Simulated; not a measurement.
Atomic calculation for F²⁺

System: the fluorine ion F²⁺ in the configuration [He] 2s2 2p2.5 3p0.5 (2p: 2.5 up, 0 down, 3p: 0.5 up, 0 down).
Method: non-relativistic Kohn-Sham, TPSS, spin-polarised, spherical densities, point nucleus (the in-house radial solver).

Input:
```
Z 9
configuration [He] 2s2 2p2.5 3p0.5
relativity non-relativistic
functional tpss,tpss
spin polarised
nucleus point
```

Energies in input and log are in hartree, lengths in bohr.

Output:
```
1s      1   1.0000         -26.60149791
2s      1   1.0000          -2.85082155
2p      1   2.5000          -2.14565392
3p      1   0.5000          -0.52816417
1s      2   1.0000         -26.49292397
2s      2   1.0000          -2.58788789
2p      2   0.0000          -1.85935701
3p      2   0.0000          -0.44336637
Etot -97.06747384080369
Ekin 96.9014669781138
Encl -220.637313787855
Eh 35.76669636351937
Exc -9.098323394581865
err 7.122195129777439e-07
it 16
```

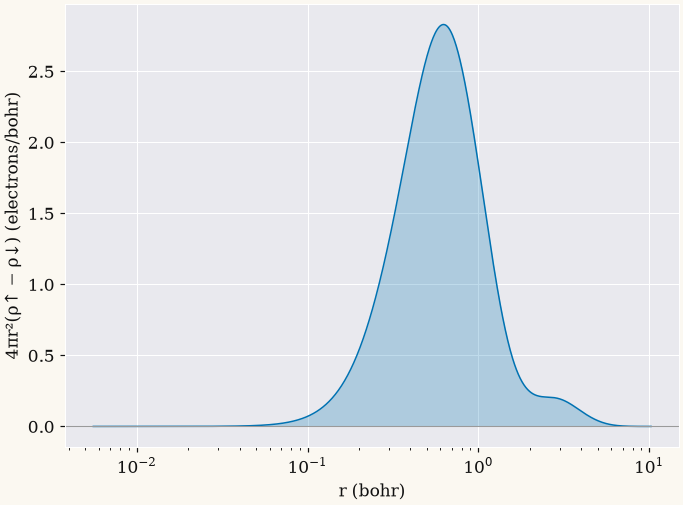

*The radial spin density.*

The curve integrates to 3 unpaired electrons, held by 2p (+2.5) and 3p (+0.5). Its largest value, 2.83 electrons/bohr, lies near r = 0.63 bohr. Regions of the opposite sign are negligible. At the nucleus the spin density is 0.0664 bohr⁻³.

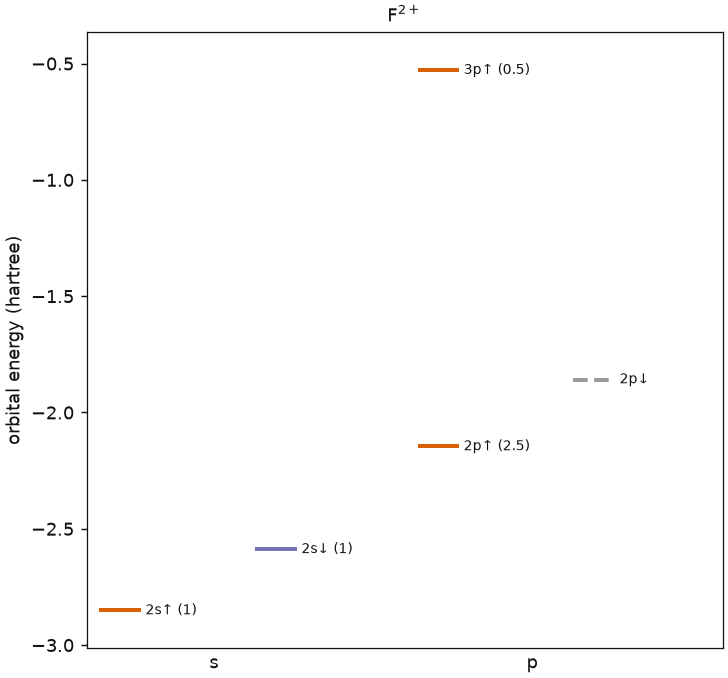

*The outer levels are drawn by angular momentum (occupations in brackets, up spins at the left of each column and down spins at the right, empty levels dashed).*

The highest occupied level is 3p up at −0.528 hartree. From the top down the occupied levels run 3p up (−0.528 hartree), 2p up (−2.15 hartree), 2s down (−2.59 hartree), 2s up (−2.85 hartree). The lowest empty level drawn is 2p down at −1.86 hartree. The largest exchange splitting (down less up) among the shells drawn in both spins is that of 2p, 0.286 hartree. The order isn't aufbau: the empty 2p down level lies under the highest occupied one.

Results in brief:

```
                       quantity                      value
                        outcome                  converged
                   total energy         −97.067474 hartree
                 kinetic energy          96.901467 hartree
        electron–nucleus energy        −220.637314 hartree
                 Hartree energy          35.766696 hartree
    exchange–correlation energy          −9.098323 hartree
radius at density 0.001 e/bohr³                  3.51 bohr
                 SCF iterations                         16
                       hardware  1 CPU thread, shared host
```

Cost: the run behind this needed 0.19 s on one thread (processor not recorded).
